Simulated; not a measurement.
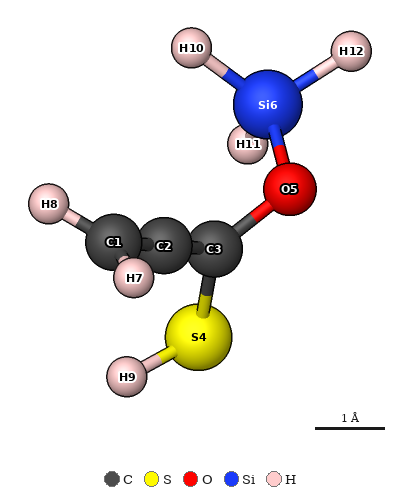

The input geometry (ball-and-stick view, seen at a tilt; atoms are numbered from 1 in the order of the input). Bond lengths as drawn: C–C 1.31 to 1.32 Å, C–H 1.10 Å, C–O 1.42 Å, C–S 1.81 Å, H–S 1.35 Å, H–Si 1.44 Å and O–Si 1.72 Å.

Run report: C3H6OSSi, molecular dynamics (part 1 of 3)

System: C3H6OSSi, SMILES C=C=C(S)O[SiH3].
Method: RKS CAM-B3LYP/STO-3G.

It belongs to a series of runs on one base structure; here: dynamics from the start. Figures and captions count atoms from 1; the log counts them from 0 in places.

The input:
```yaml
crystal:
  periodic: [false, false, false]
  atoms:
    - { symbol: C, position_ang: [0.365259, -2.389727, -0.769549] }
    - { symbol: C, position_ang: [-0.148565, -1.23544, -0.433071] }
    - { symbol: C, position_ang: [-0.667993, -0.073515, -0.085623] }
    - { symbol: S, position_ang: [-1.966533, 0.074485, 1.167171] }
    - { symbol: O, position_ang: [-0.337043, 1.127108, -0.758746] }
    - { symbol: Si, position_ang: [0.694234, 2.156835, 0.157841] }
    - { symbol: H, position_ang: [-0.045227, -3.002579, -1.583499] }
    - { symbol: H, position_ang: [1.240542, -2.816123, -0.261296] }
    - { symbol: H, position_ang: [-1.974585, -1.250323, 1.4419] }
    - { symbol: H, position_ang: [1.936838, 1.494625, 0.467077] }
    - { symbol: H, position_ang: [0.056549, 2.566391, 1.384236] }
    - { symbol: H, position_ang: [0.923524, 3.293064, -0.692441] }
basis:
  gaussian: { orbitals: STO-3G }
hamiltonian:
  xc: cam_b3lyp
md:
  timestep: 0.5
  n_steps: 250
  ensemble: nve
  temperature: 500.0
  initial_velocities: maxwell_boltzmann
  seed: 523113
scf:
  lower_state_search: "off"
```

Run as:
```bash
dft run input.yaml --threads 1 --pin off --max-ram 2048MiB --backend cpu --events-out ev --progress --plain --runs-dir out
```

What the program printed:
```
Engine: dft, aarch64-unknown-linux-gnu
Functional definition: CAM-B3LYP
  parameter alpha = 0.19
  parameter beta = 0.46
  parameter omega = 0.33/bohr
  parameter ac = 0.81
  exchange = (1 - alpha - beta)*b88_x + beta*b88_x_sr(omega) + alpha*exact_x + beta*exact_x_lr(omega)
  correlation = (1 - ac)*vwn5_c + ac*lyp_c
these checks for a lower state are left out or cut short: stability, starts, cluster_reference, orbital_swaps, neighbouring_geometries, increment
618 factors; integrals over basis functions are off by at most 1.3e-5 eV
259 factors; integrals over basis functions are off by at most 4.7e-7 eV
mean field evaluation 1: about -23682.1380 eV, gradient 2.6e1 eV
mean field evaluation 2: about -23682.7412 eV, gradient 2.5e1 eV
mean field evaluation 4: about -23684.3853 eV, gradient 9.3e-1 eV
mean field evaluation 8: about -23684.3003 eV, gradient 2.2e-2 eV
mean field evaluation 16: about -23684.3003 eV, gradient 7.0e-6 eV
mean field -23684.30031542 eV, -870.3819827964 hartree, gradient 7.0e-6 eV, S^2 0.000000; 0 other end points of the search recorded, 0 dependent functions left out
the calculation of the forces begins
reference -23684.30042190 eV, -870.3819867095 hartree; 31, 31 occupied and 13, 13 virtual orbitals, 618 factors
md step     0: t =     0.00 fs  T =   500.0 K  F+E_penalty+E_count = -23684.30031542 eV  E_kin = 0.646300 eV  conserved = -23683.65401543 eV  (14 SCF iters)
these checks for a lower state are left out or cut short: stability, starts, cluster_reference, orbital_swaps, neighbouring_geometries, increment
618 factors; integrals over basis functions are off by at most 1.3e-5 eV
259 factors; integrals over basis functions are off by at most 4.5e-7 eV
mean field -23684.27945689 eV, -870.3812162594 hartree, gradient 2.0e-6 eV, S^2 0.000000; 0 other end points of the search recorded, 0 dependent functions left out
the calculation of the forces begins
reference -23684.27956347 eV, -870.3812201763 hartree; 31, 31 occupied and 13, 13 virtual orbitals, 618 factors
md step     1: t =     0.50 fs  T =   484.1 K  F+E_penalty+E_count = -23684.27945689 eV  E_kin = 0.625769 eV  conserved = -23683.65368821 eV  (21 SCF iters)
[... from here on the SCF iterations and repeated set-up lines of each step are left out, up to the last step ...]
md step     2: t =     1.00 fs  T =   440.9 K  F+E_penalty+E_count = -23684.22274925 eV  E_kin = 0.569938 eV  conserved = -23683.65281105 eV  (20 SCF iters)
md step     3: t =     1.50 fs  T =   381.0 K  F+E_penalty+E_count = -23684.14405686 eV  E_kin = 0.492428 eV  conserved = -23683.65162852 eV  (20 SCF iters)
md step     4: t =     2.00 fs  T =   318.4 K  F+E_penalty+E_count = -23684.06204890 eV  E_kin = 0.411589 eV  conserved = -23683.65046010 eV  (20 SCF iters)
md step     5: t =     2.50 fs  T =   267.3 K  F+E_penalty+E_count = -23683.99512059 eV  E_kin = 0.345490 eV  conserved = -23683.64963045 eV  (22 SCF iters)
md step     6: t =     3.00 fs  T =   237.4 K  F+E_penalty+E_count = -23683.95629838 eV  E_kin = 0.306922 eV  conserved = -23683.64937600 eV  (22 SCF iters)
md step     7: t =     3.50 fs  T =   231.9 K  F+E_penalty+E_count = -23683.94957590 eV  E_kin = 0.299816 eV  conserved = -23683.64975948 eV  (22 SCF iters)
md step     8: t =     4.00 fs  T =   246.3 K  F+E_penalty+E_count = -23683.96896500 eV  E_kin = 0.318325 eV  conserved = -23683.65063997 eV  (22 SCF iters)
md step     9: t =     4.50 fs  T =   270.0 K  F+E_penalty+E_count = -23684.00071943 eV  E_kin = 0.349006 eV  conserved = -23683.65171375 eV  (22 SCF iters)
md step    10: t =     5.00 fs  T =   290.5 K  F+E_penalty+E_count = -23684.02808208 eV  E_kin = 0.375470 eV  conserved = -23683.65261253 eV  (22 SCF iters)
md step    11: t =     5.50 fs  T =   297.1 K  F+E_penalty+E_count = -23684.03703668 eV  E_kin = 0.384014 eV  conserved = -23683.65302230 eV  (22 SCF iters)
md step    12: t =     6.00 fs  T =   285.0 K  F+E_penalty+E_count = -23684.02117251 eV  E_kin = 0.368371 eV  conserved = -23683.65280200 eV  (22 SCF iters)
md step    13: t =     6.50 fs  T =   256.6 K  F+E_penalty+E_count = -23683.98381004 eV  E_kin = 0.331744 eV  conserved = -23683.65206570 eV  (20 SCF iters)
md step    14: t =     7.00 fs  T =   220.5 K  F+E_penalty+E_count = -23683.93618875 eV  E_kin = 0.285029 eV  conserved = -23683.65115947 eV  (20 SCF iters)
md step    15: t =     7.50 fs  T =   187.0 K  F+E_penalty+E_count = -23683.89217925 eV  E_kin = 0.241694 eV  conserved = -23683.65048557 eV  (22 SCF iters)
md step    16: t =     8.00 fs  T =   164.0 K  F+E_penalty+E_count = -23683.86219364 eV  E_kin = 0.211928 eV  conserved = -23683.65026517 eV  (22 SCF iters)
md step    17: t =     8.50 fs  T =   154.2 K  F+E_penalty+E_count = -23683.84978495 eV  E_kin = 0.199351 eV  conserved = -23683.65043413 eV  (22 SCF iters)
md step    18: t =     9.00 fs  T =   156.0 K  F+E_penalty+E_count = -23683.85246608 eV  E_kin = 0.201710 eV  conserved = -23683.65075599 eV  (22 SCF iters)
md step    19: t =     9.50 fs  T =   165.7 K  F+E_penalty+E_count = -23683.86515657 eV  E_kin = 0.214132 eV  conserved = -23683.65102451 eV  (22 SCF iters)
md step    20: t =    10.00 fs  T =   179.6 K  F+E_penalty+E_count = -23683.88336947 eV  E_kin = 0.232203 eV  conserved = -23683.65116674 eV  (22 SCF iters)
md step    21: t =    10.50 fs  T =   195.9 K  F+E_penalty+E_count = -23683.90449394 eV  E_kin = 0.253271 eV  conserved = -23683.65122258 eV  (22 SCF iters)
md step    22: t =    11.00 fs  T =   213.6 K  F+E_penalty+E_count = -23683.92735332 eV  E_kin = 0.276085 eV  conserved = -23683.65126787 eV  (22 SCF iters)
md step    23: t =    11.50 fs  T =   231.9 K  F+E_penalty+E_count = -23683.95111371 eV  E_kin = 0.299758 eV  conserved = -23683.65135538 eV  (22 SCF iters)
md step    24: t =    12.00 fs  T =   249.9 K  F+E_penalty+E_count = -23683.97447575 eV  E_kin = 0.322987 eV  conserved = -23683.65148886 eV  (22 SCF iters)
md step    25: t =    12.50 fs  T =   266.1 K  F+E_penalty+E_count = -23683.99556789 eV  E_kin = 0.343938 eV  conserved = -23683.65162981 eV  (21 SCF iters)
md step    26: t =    13.00 fs  T =   279.1 K  F+E_penalty+E_count = -23684.01246334 eV  E_kin = 0.360738 eV  conserved = -23683.65172526 eV  (21 SCF iters)
md step    27: t =    13.50 fs  T =   287.9 K  F+E_penalty+E_count = -23684.02392473 eV  E_kin = 0.372184 eV  conserved = -23683.65174028 eV  (21 SCF iters)
md step    28: t =    14.00 fs  T =   292.6 K  F+E_penalty+E_count = -23684.02989650 eV  E_kin = 0.378216 eV  conserved = -23683.65168001 eV  (21 SCF iters)
md step    29: t =    14.50 fs  T =   293.9 K  F+E_penalty+E_count = -23684.03144162 eV  E_kin = 0.379861 eV  conserved = -23683.65158073 eV  (21 SCF iters)
md step    30: t =    15.00 fs  T =   293.0 K  F+E_penalty+E_count = -23684.03023204 eV  E_kin = 0.378754 eV  conserved = -23683.65147791 eV  (21 SCF iters)
md step    31: t =    15.50 fs  T =   291.4 K  F+E_penalty+E_count = -23684.02803801 eV  E_kin = 0.376657 eV  conserved = -23683.65138101 eV  (21 SCF iters)
md step    32: t =    16.00 fs  T =   290.3 K  F+E_penalty+E_count = -23684.02654877 eV  E_kin = 0.375259 eV  conserved = -23683.65128947 eV  (20 SCF iters)
md step    33: t =    16.50 fs  T =   290.9 K  F+E_penalty+E_count = -23684.02726844 eV  E_kin = 0.376029 eV  conserved = -23683.65123944 eV  (20 SCF iters)
md step    34: t =    17.00 fs  T =   293.6 K  F+E_penalty+E_count = -23684.03086668 eV  E_kin = 0.379554 eV  conserved = -23683.65131232 eV  (22 SCF iters)
md step    35: t =    17.50 fs  T =   297.4 K  F+E_penalty+E_count = -23684.03599019 eV  E_kin = 0.384438 eV  conserved = -23683.65155240 eV  (22 SCF iters)
md step    36: t =    18.00 fs  T =   299.3 K  F+E_penalty+E_count = -23684.03870119 eV  E_kin = 0.386818 eV  conserved = -23683.65188325 eV  (22 SCF iters)
md step    37: t =    18.50 fs  T =   295.2 K  F+E_penalty+E_count = -23684.03369873 eV  E_kin = 0.381569 eV  conserved = -23683.65212956 eV  (22 SCF iters)
md step    38: t =    19.00 fs  T =   282.2 K  F+E_penalty+E_count = -23684.01696350 eV  E_kin = 0.364826 eV  conserved = -23683.65213748 eV  (23 SCF iters)
md step    39: t =    19.50 fs  T =   260.1 K  F+E_penalty+E_count = -23683.98811813 eV  E_kin = 0.336250 eV  conserved = -23683.65186801 eV  (23 SCF iters)
md step    40: t =    20.00 fs  T =   231.9 K  F+E_penalty+E_count = -23683.95110163 eV  E_kin = 0.299702 eV  conserved = -23683.65139967 eV  (22 SCF iters)
md step    41: t =    20.50 fs  T =   202.8 K  F+E_penalty+E_count = -23683.91303854 eV  E_kin = 0.262166 eV  conserved = -23683.65087210 eV  (21 SCF iters)
md step    42: t =    21.00 fs  T =   179.2 K  F+E_penalty+E_count = -23683.88209632 eV  E_kin = 0.231668 eV  conserved = -23683.65042809 eV  (21 SCF iters)
md step    43: t =    21.50 fs  T =   166.4 K  F+E_penalty+E_count = -23683.86523027 eV  E_kin = 0.215055 eV  conserved = -23683.65017482 eV  (20 SCF iters)
md step    44: t =    22.00 fs  T =   167.3 K  F+E_penalty+E_count = -23683.86641790 eV  E_kin = 0.216241 eV  conserved = -23683.65017714 eV  (20 SCF iters)
md step    45: t =    22.50 fs  T =   181.9 K  F+E_penalty+E_count = -23683.88561732 eV  E_kin = 0.235171 eV  conserved = -23683.65044633 eV  (22 SCF iters)
md step    46: t =    23.00 fs  T =   207.0 K  F+E_penalty+E_count = -23683.91856310 eV  E_kin = 0.267620 eV  conserved = -23683.65094306 eV  (21 SCF iters)
md step    47: t =    23.50 fs  T =   236.6 K  F+E_penalty+E_count = -23683.95742881 eV  E_kin = 0.305858 eV  conserved = -23683.65157125 eV  (21 SCF iters)
md step    48: t =    24.00 fs  T =   263.2 K  F+E_penalty+E_count = -23683.99242165 eV  E_kin = 0.340244 eV  conserved = -23683.65217749 eV  (21 SCF iters)
md step    49: t =    24.50 fs  T =   279.8 K  F+E_penalty+E_count = -23684.01426926 eV  E_kin = 0.361701 eV  conserved = -23683.65256785 eV  (21 SCF iters)
md step    50: t =    25.00 fs  T =   282.1 K  F+E_penalty+E_count = -23684.01724804 eV  E_kin = 0.364682 eV  conserved = -23683.65256615 eV  (22 SCF iters)
md step    51: t =    25.50 fs  T =   270.6 K  F+E_penalty+E_count = -23684.00183949 eV  E_kin = 0.349736 eV  conserved = -23683.65210303 eV  (22 SCF iters)
md step    52: t =    26.00 fs  T =   250.9 K  F+E_penalty+E_count = -23683.97564760 eV  E_kin = 0.324353 eV  conserved = -23683.65129503 eV  (22 SCF iters)
md step    53: t =    26.50 fs  T =   232.9 K  F+E_penalty+E_count = -23683.95144779 eV  E_kin = 0.301006 eV  conserved = -23683.65044217 eV  (22 SCF iters)
md step    54: t =    27.00 fs  T =   226.4 K  F+E_penalty+E_count = -23683.94254890 eV  E_kin = 0.292652 eV  conserved = -23683.64989641 eV  (21 SCF iters)
md step    55: t =    27.50 fs  T =   237.9 K  F+E_penalty+E_count = -23683.95743867 eV  E_kin = 0.307555 eV  conserved = -23683.64988345 eV  (21 SCF iters)
md step    56: t =    28.00 fs  T =   267.6 K  F+E_penalty+E_count = -23683.99634714 eV  E_kin = 0.345944 eV  conserved = -23683.65040274 eV  (21 SCF iters)
md step    57: t =    28.50 fs  T =   309.4 K  F+E_penalty+E_count = -23684.05122265 eV  E_kin = 0.399965 eV  conserved = -23683.65125790 eV  (21 SCF iters)
md step    58: t =    29.00 fs  T =   353.2 K  F+E_penalty+E_count = -23684.10871854 eV  E_kin = 0.456557 eV  conserved = -23683.65216126 eV  (21 SCF iters)
md step    59: t =    29.50 fs  T =   388.2 K  F+E_penalty+E_count = -23684.15462673 eV  E_kin = 0.501781 eV  conserved = -23683.65284619 eV  (21 SCF iters)
md step    60: t =    30.00 fs  T =   406.1 K  F+E_penalty+E_count = -23684.17805022 eV  E_kin = 0.524906 eV  conserved = -23683.65314386 eV  (21 SCF iters)
md step    61: t =    30.50 fs  T =   403.1 K  F+E_penalty+E_count = -23684.17407213 eV  E_kin = 0.521052 eV  conserved = -23683.65301974 eV  (21 SCF iters)
md step    62: t =    31.00 fs  T =   380.5 K  F+E_penalty+E_count = -23684.14436070 eV  E_kin = 0.491801 eV  conserved = -23683.65255927 eV  (21 SCF iters)
md step    63: t =    31.50 fs  T =   343.5 K  F+E_penalty+E_count = -23684.09590307 eV  E_kin = 0.443984 eV  conserved = -23683.65191900 eV  (21 SCF iters)
md step    64: t =    32.00 fs  T =   299.6 K  F+E_penalty+E_count = -23684.03858662 eV  E_kin = 0.387314 eV  conserved = -23683.65127269 eV  (21 SCF iters)
md step    65: t =    32.50 fs  T =   256.6 K  F+E_penalty+E_count = -23683.98248195 eV  E_kin = 0.331716 eV  conserved = -23683.65076564 eV  (21 SCF iters)
md step    66: t =    33.00 fs  T =   220.5 K  F+E_penalty+E_count = -23683.93554682 eV  E_kin = 0.285061 eV  conserved = -23683.65048615 eV  (22 SCF iters)
md step    67: t =    33.50 fs  T =   194.8 K  F+E_penalty+E_count = -23683.90222444 eV  E_kin = 0.251773 eV  conserved = -23683.65045159 eV  (21 SCF iters)
md step    68: t =    34.00 fs  T =   179.9 K  F+E_penalty+E_count = -23683.88317806 eV  E_kin = 0.232572 eV  conserved = -23683.65060622 eV  (21 SCF iters)
md step    69: t =    34.50 fs  T =   174.3 K  F+E_penalty+E_count = -23683.87616428 eV  E_kin = 0.225322 eV  conserved = -23683.65084276 eV  (21 SCF iters)
md step    70: t =    35.00 fs  T =   175.3 K  F+E_penalty+E_count = -23683.87769236 eV  E_kin = 0.226643 eV  conserved = -23683.65104943 eV  (21 SCF iters)
md step    71: t =    35.50 fs  T =   180.7 K  F+E_penalty+E_count = -23683.88471986 eV  E_kin = 0.233547 eV  conserved = -23683.65117257 eV  (21 SCF iters)
md step    72: t =    36.00 fs  T =   188.9 K  F+E_penalty+E_count = -23683.89545081 eV  E_kin = 0.244201 eV  conserved = -23683.65125024 eV  (21 SCF iters)
md step    73: t =    36.50 fs  T =   199.1 K  F+E_penalty+E_count = -23683.90875578 eV  E_kin = 0.257376 eV  conserved = -23683.65137952 eV  (21 SCF iters)
md step    74: t =    37.00 fs  T =   209.8 K  F+E_penalty+E_count = -23683.92275477 eV  E_kin = 0.271134 eV  conserved = -23683.65162098 eV  (21 SCF iters)
md step    75: t =    37.50 fs  T =   218.2 K  F+E_penalty+E_count = -23683.93393786 eV  E_kin = 0.282012 eV  conserved = -23683.65192574 eV  (21 SCF iters)
md step    76: t =    38.00 fs  T =   221.1 K  F+E_penalty+E_count = -23683.93788885 eV  E_kin = 0.285738 eV  conserved = -23683.65215072 eV  (22 SCF iters)
md step    77: t =    38.50 fs  T =   216.1 K  F+E_penalty+E_count = -23683.93141745 eV  E_kin = 0.279274 eV  conserved = -23683.65214362 eV  (22 SCF iters)
md step    78: t =    39.00 fs  T =   203.5 K  F+E_penalty+E_count = -23683.91482236 eV  E_kin = 0.262979 eV  conserved = -23683.65184287 eV  (22 SCF iters)
md step    79: t =    39.50 fs  T =   186.8 K  F+E_penalty+E_count = -23683.89281216 eV  E_kin = 0.241487 eV  conserved = -23683.65132470 eV  (22 SCF iters)
md step    80: t =    40.00 fs  T =   172.2 K  F+E_penalty+E_count = -23683.87334614 eV  E_kin = 0.222568 eV  conserved = -23683.65077791 eV  (22 SCF iters)
md step    81: t =    40.50 fs  T =   165.9 K  F+E_penalty+E_count = -23683.86480428 eV  E_kin = 0.214396 eV  conserved = -23683.65040784 eV  (22 SCF iters)
md step    82: t =    41.00 fs  T =   172.2 K  F+E_penalty+E_count = -23683.87287331 eV  E_kin = 0.222535 eV  conserved = -23683.65033821 eV  (22 SCF iters)
md step    83: t =    41.50 fs  T =   191.9 K  F+E_penalty+E_count = -23683.89861247 eV  E_kin = 0.248042 eV  conserved = -23683.65057014 eV  (22 SCF iters)
md step    84: t =    42.00 fs  T =   222.3 K  F+E_penalty+E_count = -23683.93834915 eV  E_kin = 0.287338 eV  conserved = -23683.65101163 eV  (21 SCF iters)
md step    85: t =    42.50 fs  T =   258.0 K  F+E_penalty+E_count = -23683.98502349 eV  E_kin = 0.333486 eV  conserved = -23683.65153718 eV  (21 SCF iters)
md step    86: t =    43.00 fs  T =   292.5 K  F+E_penalty+E_count = -23684.03010872 eV  E_kin = 0.378072 eV  conserved = -23683.65203661 eV  (21 SCF iters)
md step    87: t =    43.50 fs  T =   319.5 K  F+E_penalty+E_count = -23684.06540271 eV  E_kin = 0.412978 eV  conserved = -23683.65242441 eV  (21 SCF iters)
md step    88: t =    44.00 fs  T =   334.1 K  F+E_penalty+E_count = -23684.08448734 eV  E_kin = 0.431859 eV  conserved = -23683.65262878 eV  (21 SCF iters)
md step    89: t =    44.50 fs  T =   333.7 K  F+E_penalty+E_count = -23684.08395980 eV  E_kin = 0.431376 eV  conserved = -23683.65258381 eV  (21 SCF iters)
md step    90: t =    45.00 fs  T =   318.9 K  F+E_penalty+E_count = -23684.06448012 eV  E_kin = 0.412229 eV  conserved = -23683.65225136 eV  (21 SCF iters)
md step    91: t =    45.50 fs  T =   293.7 K  F+E_penalty+E_count = -23684.03130467 eV  E_kin = 0.379640 eV  conserved = -23683.65166449 eV  (20 SCF iters)
md step    92: t =    46.00 fs  T =   265.1 K  F+E_penalty+E_count = -23683.99367038 eV  E_kin = 0.342710 eV  conserved = -23683.65095996 eV  (20 SCF iters)
md step    93: t =    46.50 fs  T =   241.5 K  F+E_penalty+E_count = -23683.96257025 eV  E_kin = 0.312206 eV  conserved = -23683.65036443 eV  (20 SCF iters)
md step    94: t =    47.00 fs  T =   229.9 K  F+E_penalty+E_count = -23683.94722694 eV  E_kin = 0.297120 eV  conserved = -23683.65010695 eV  (20 SCF iters)
md step    95: t =    47.50 fs  T =   233.1 K  F+E_penalty+E_count = -23683.95157864 eV  E_kin = 0.301269 eV  conserved = -23683.65030982 eV  (20 SCF iters)
md step    96: t =    48.00 fs  T =   248.8 K  F+E_penalty+E_count = -23683.97245647 eV  E_kin = 0.321544 eV  conserved = -23683.65091266 eV  (21 SCF iters)
md step    97: t =    48.50 fs  T =   269.9 K  F+E_penalty+E_count = -23684.00052168 eV  E_kin = 0.348824 eV  conserved = -23683.65169807 eV  (21 SCF iters)
md step    98: t =    49.00 fs  T =   287.2 K  F+E_penalty+E_count = -23684.02363379 eV  E_kin = 0.371247 eV  conserved = -23683.65238675 eV  (22 SCF iters)
md step    99: t =    49.50 fs  T =   292.8 K  F+E_penalty+E_count = -23684.03117895 eV  E_kin = 0.378427 eV  conserved = -23683.65275153 eV  (22 SCF iters)
md step   100: t =    50.00 fs  T =   282.3 K  F+E_penalty+E_count = -23684.01762389 eV  E_kin = 0.364938 eV  conserved = -23683.65268553 eV  (22 SCF iters)
md step   101: t =    50.50 fs  T =   256.8 K  F+E_penalty+E_count = -23683.98421108 eV  E_kin = 0.331998 eV  conserved = -23683.65221320 eV  (22 SCF iters)
md step   102: t =    51.00 fs  T =   222.1 K  F+E_penalty+E_count = -23683.93855994 eV  E_kin = 0.287088 eV  conserved = -23683.65147235 eV  (22 SCF iters)
```

The CAM-B3LYP/STO-3G dynamics run behind this (12 atoms in its input) needed 11 min of wall time on one thread of Arm Neoverse V1, with a peak memory of 0.11 GiB. The host was shared, and the program was a development build.
